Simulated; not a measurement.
## Run report: GeOs$_{2}$, single-point calculation

System: GeOs$_{2}$ (Fm-3m, 6 atoms in the cell).
Method: DFT PBE, scalar-relativistic, plane waves, PAW, no spin polarisation.

The structure was made by swapping elements on the sites of another compound; it need not be a known phase. It belongs to a series of runs on one base structure; here: fluorite type (Fm-3m, No. 225); cell x2. Figures and captions count atoms from 1; the log counts them from 0 in places.

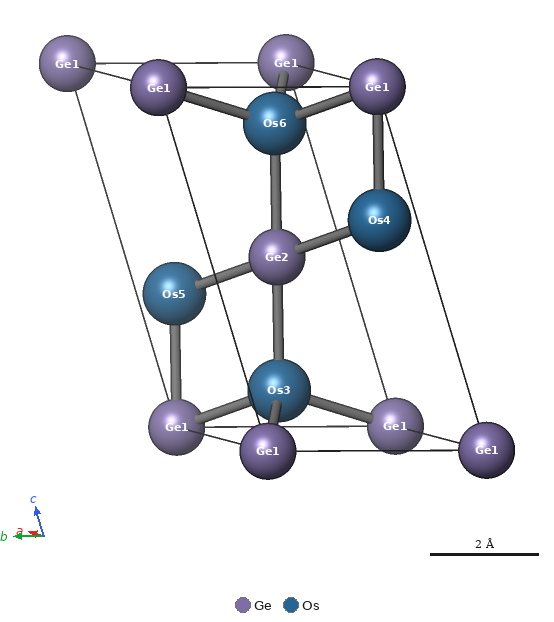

Fig. 1: The input geometry (ball-and-stick view of the cell of the calculation, seen at an oblique angle; atoms are numbered from 1 in the order of the input). Near neighbours in the crystal (not all of them lie inside the picture): Ge has 8 Os at 2.51 Å; Os has 4 Ge at 2.51 Å.

### Key numbers

```csv
quantity,value
outcome,converged
space group (tolerance 0.01 Å),Fm-3m (225)
electrons treated,92
free energy,−54123.6573 eV
Fermi energy,18.432 eV
gap on the k-point mesh,none (metallic)
pressure,−0.08 GPa
largest force (length of the vector),0.012 eV/Å
hardware,"1 thread of Intel Xeon @ 2.50GHz (Skylake/Cascade Lake), 192 GiB of memory available, shared host"
wall time,9.1 s
peak memory,0.49 GiB
```

### Notes

Spin–orbit coupling is left out, which matters for Os.

### The input
```yaml
crystal:
  lattice:
    - [0.0, -2.8958173652, -2.8958173652]
    - [-2.8958173652, 0.0, -2.8958173652]
    - [2.8958173652, 2.8958173652, -5.7916347304]
  atoms:
    - { symbol: Ge, position: [0.0, 0.0, 0.0] }
    - { symbol: Ge, position: [0.5, 0.5, 0.5] }
    - { symbol: Os, position: [0.625, 0.625, 0.125] }
    - { symbol: Os, position: [0.125, 0.125, 0.625] }
    - { symbol: Os, position: [0.875, 0.875, 0.375] }
    - { symbol: Os, position: [0.375, 0.375, 0.875] }
basis:
  ecutwfc: 420
kpoints:
  mp_grid: { grid: [6, 6, 6] }
hamiltonian:
  xc: pbe
scf:
  occupations: { method: gaussian, width: 0.1 }
output:
  forces: true
  stress: true
  eigenvalues: true
```

Run as:
```bash
dft run input.yaml --threads 1 --pin off --max-ram 2560MiB --backend cpu --events-out ev --progress --plain --runs-dir out
```

### The program's output
```
Engine: dft, x86_64-unknown-linux-gnu
Pseudopotentials: kind: paw
Pseudopotential: Ge, paw, valence charge 14, recommended cutoff 420 eV (normal), Ge.paw
Pseudopotential: Os, paw, valence charge 16, recommended cutoff 420 eV (normal), Os.paw
Functional definition: PBE
  parameter kappa = 0.804
  parameter beta = 0.06672455060314922
  exchange = pbe_x(kappa = kappa, mu = beta*pi^2/3)
  correlation = pbe_c(beta = beta)
Crystal: 6 atoms, lattice volume = 97.134 Å³
Basis set: ecut = 420 eV, 1901 PW (Γ), exchange–correlation on 60×60×96 points (8 copies of the dense FFT grid, shifted against one another)
Bands: 56, of which v1, the nominal top of the filled ones, is band 46 counted from 1 (45 counted from 0)
Symmetry: 24 space group operations
Space group: Fm-3m (ITA 225), of the structure as read, at distance tolerance 4.6e-5 Å
k-points: 32 of 216
Non-local potential: Ge, projectors of the file, l = 0: 2, l = 1: 2, l = 2: 3, l = 3: 1
Non-local potential: Os, projectors of the file, l = 0: 3, l = 1: 2, l = 2: 2, l = 3: 1
PAW form: soft (Blöchl's): semilocal exchange-correlation on the pseudo side does not see the compensation charge
PAW one-centre angular grid: Ge, 590 points (default); XC on 64 Gauss nodes
PAW one-centre angular grid: Os, 590 points (default); XC on 64 Gauss nodes
Initial density: superposition of atomic densities (neutral atoms: chi_scale 0, normalization atom), corrected by the library's trained network
Initial wavefunctions: pseudopotential atomic-orbital guess
Functional: x = pbe(κ = 0.804, μ = 0.2195149727645171), c = pbe(β = 0.06672455060314922)
SCF iter   1: F=—  HF=-54123.657826 eV  |F-HF|=—  |Δ(HF+E_count)|=         —  Δρ=3.05e-3  dr2=7.78e-3  ethr=1.77e-3  ⟨swp⟩=5.7  Hψ=5940  notcnv=0  defer=31
preconditioner: auto → Kerker (q_TF=auto, 2.704 Å⁻¹)  [metal: Δε(μ)=0.018 eV  Ē_g=13.618 eV  σ=0.100 eV  W_gap=0.10  n_scr=28 (ndim 8)  ℏωp=29.2 eV  f_vac=0.005  D(μ)=7.04/eV (n_scr^D=90)]
SCF iter   2: F=—  HF=-54123.657513 eV  |F-HF|=—  |Δ(HF+E_count)|=   3.12e-4  Δρ=1.79e-3  dr2=2.93e-3  ethr=8.46e-6  ⟨swp⟩=2.2  Hψ=2690  notcnv=0  defer=37
SCF iter   3: F=—  HF=-54123.657320 eV  |F-HF|=—  |Δ(HF+E_count)|=   1.94e-4  Δρ=2.07e-4  dr2=4.67e-5  ethr=3.19e-6  ⟨swp⟩=2.0  Hψ=2316  notcnv=0  defer=37
SCF iter   4: F=—  HF=-54123.657336 eV  |F-HF|=—  |Δ(HF+E_count)|=   1.59e-5  Δρ=7.20e-5  dr2=9.88e-6  ethr=5.08e-8  ⟨swp⟩=2.6  Hψ=2935  notcnv=0  defer=37
SCF iter   5: F=—  HF=-54123.657334 eV  |F-HF|=—  |Δ(HF+E_count)|=   1.74e-6  Δρ=3.16e-5  dr2=2.17e-6  ethr=1.07e-8  ⟨swp⟩=2.0  Hψ=2256  notcnv=0  defer=37
SCF iter   6: F=—  HF=-54123.657334 eV  |F-HF|=—  |Δ(HF+E_count)|=   2.62e-7  Δρ=1.82e-5  dr2=3.29e-7  ethr=2.36e-9  ⟨swp⟩=2.0  Hψ=2635  notcnv=0  defer=37
SCF iter   7: F=-54123.657334 eV  HF=-54123.657334 eV  |F-HF|=1.07e-8  |Δ(HF+E_count)|=   4.36e-8  Δρ=4.86e-6  dr2=2.77e-8  ethr=1.09e-10  ⟨swp⟩=8.6  Hψ=6386  notcnv=0
SCF 1 converged in 7 iterations: F = -54123.657334 eV  dr2 = 2.77e-8
  greatest PAW one-centre occupation: 1.000 electrons in one spin orbital (limit 2), on the Os atom at site 5 (counted from 0), in its partial waves of l = 0
SCF converged after 7 iterations
Free energy (F): -54123.657334 eV
Harris-Foulkes:  -54123.657334 eV  (|F-HF|=1.07e-8)
Internal energy: -54123.622182 eV  (E = F + TS)
E sigma→0 (E₀):  -54123.639758 eV
Entropy (-TS):   -0.035152 eV (-5.859 meV/atom)
Fermi energy:    18.432009 eV
--- Per-component energies (eV) ---
  E_band       = -696.789943
  E_kinetic    = 2484.820684
  E_local      = -8499.883806  (includes V_loc(G=0)·N_el)
  E_nonlocal   = 835.648618
  E_hartree    = 3611.676216
  E_xc         = -1217.537726
  E_vxc        = -1264.952193  (∫ρ·V_xc dr)
  E_paw        = -40093.979913  (= ΣΔE_a)
  E_vpaw       = -1475.771430  (= ΣTr[D̂ρ^β])
  E_aug_tail   = 0.000280  (compensation charges beyond the density's cutoff)
  E_ewald      = -11244.366535
  E_smearing   = -0.035152  (= −TS)
  E_closure    = 0.000000  (closes the sum)
  Σ components = -54123.657334   (vs F -54123.657334, Δ=0.00e0)
--- Forces (eV/Å), atoms counted from 1 ---
  atom   1  Ge     0.00000000    -0.00000000     0.00000000
  atom   2  Ge     0.00000000    -0.00000000    -0.00000000
  atom   3  Os     0.00709169     0.00709169    -0.00709169
  atom   4  Os     0.00709169     0.00709169    -0.00709169
  atom   5  Os    -0.00709169    -0.00709169     0.00709169
  atom   6  Os    -0.00709169    -0.00709169     0.00709169
  max |Σ_I F_I| component: 3.47e-18 eV/Å
--- Stress (GPa, compression-positive) ---
       -0.079246      -0.116265       0.116265
       -0.116265      -0.079246       0.116265
        0.116265       0.116265      -0.079246
  P = ⅓ Tr σ = -0.0792 GPa (-0.792 kbar)
--- Band table (eV; the first three rows and the last of 32) ---
  k-point 0: bands = ["-67.1763", "-67.1561", "-67.1561", "-67.1361", "-26.7532", "-26.7520", "-26.7520", "-26.6496", "-26.6415", "-26.6373", "-26.6373", "-26.6359", "-26.6359", "-26.5171", "-26.5158", "-26.5158", "-5.7591", "-5.7462", "-5.7462", "-5.7418", "-5.7415", "-5.7415", "-5.7109", "-5.7109", "-5.7067", "-5.7067", "6.4967", "8.3284", "12.4387", "12.9709", "12.9712", "12.9712", "14.1667", "14.1667", "14.1956", "14.1956", "16.1280", "16.1280", "16.8646", "17.0587", "17.0587", "17.1477", "17.1477", "17.3482", "19.1724", "19.1725", "19.1725", "20.7108", "21.0088", "21.0088", "23.6571", "24.3937", "24.3939", "24.3939", "24.6377", "24.6377"]
  k-point 1: bands = ["-67.1756", "-67.1613", "-67.1509", "-67.1368", "-26.7497", "-26.7481", "-26.7481", "-26.6749", "-26.6669", "-26.6669", "-26.6148", "-26.6059", "-26.6059", "-26.5220", "-26.5201", "-26.5201", "-5.7579", "-5.7459", "-5.7459", "-5.7429", "-5.7418", "-5.7418", "-5.7106", "-5.7106", "-5.7070", "-5.7070", "6.5910", "8.1610", "12.4756", "12.9258", "13.0293", "13.0293", "14.0450", "14.0450", "14.2624", "14.2624", "15.7712", "15.7712", "17.0022", "17.3380", "17.3380", "17.4827", "17.4827", "17.6896", "19.0012", "19.0744", "19.0744", "20.6615", "20.6615", "20.9193", "23.3454", "23.5020", "24.4970", "24.4970", "24.6339", "24.6339"]
  k-point 2: bands = ["-67.1736", "-67.1662", "-67.1461", "-67.1388", "-26.7393", "-26.7368", "-26.7368", "-26.7009", "-26.6949", "-26.6949", "-26.5850", "-26.5769", "-26.5769", "-26.5362", "-26.5324", "-26.5324", "-5.7546", "-5.7460", "-5.7450", "-5.7450", "-5.7426", "-5.7426", "-5.7098", "-5.7098", "-5.7078", "-5.7078", "6.8629", "7.7521", "12.5651", "12.8144", "13.1975", "13.1975", "13.7647", "13.7647", "14.4627", "14.4627", "15.2439", "15.2439", "17.3962", "17.8012", "17.8012", "18.2182", "18.2182", "18.5473", "18.6292", "18.7861", "18.7861", "19.8974", "19.8974", "21.3706", "21.8089", "23.0347", "24.5762", "24.5762", "24.6233", "24.6233"]
  k-point 31: bands = ["-67.1561", "-67.1561", "-67.1561", "-67.1561", "-26.7972", "-26.7972", "-26.7541", "-26.7541", "-26.6809", "-26.6809", "-26.5974", "-26.5974", "-26.5253", "-26.5253", "-26.4835", "-26.4835", "-5.7566", "-5.7566", "-5.7537", "-5.7537", "-5.7480", "-5.7480", "-5.7070", "-5.7070", "-5.7049", "-5.7049", "8.7137", "8.7137", "12.6769", "12.6769", "13.1354", "13.1354", "14.6777", "14.6777", "15.2191", "15.2191", "15.7214", "15.7214", "16.1681", "16.1681", "17.0617", "17.0617", "17.5604", "17.5604", "17.9824", "17.9824", "18.2883", "18.2883", "18.6369", "18.6369", "21.6222", "21.6222", "22.0519", "22.0519", "25.1263", "25.1263"]
```

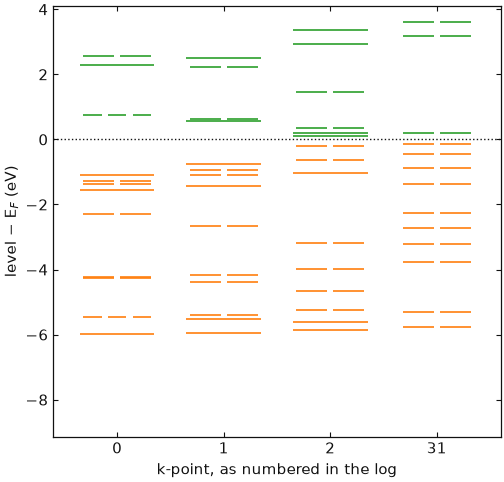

Fig. 2: Kohn–Sham levels near the Fermi level (dotted) at the few k-points that the log prints; levels within 0.02 eV of each other stand side by side. The system is metallic on the full mesh.
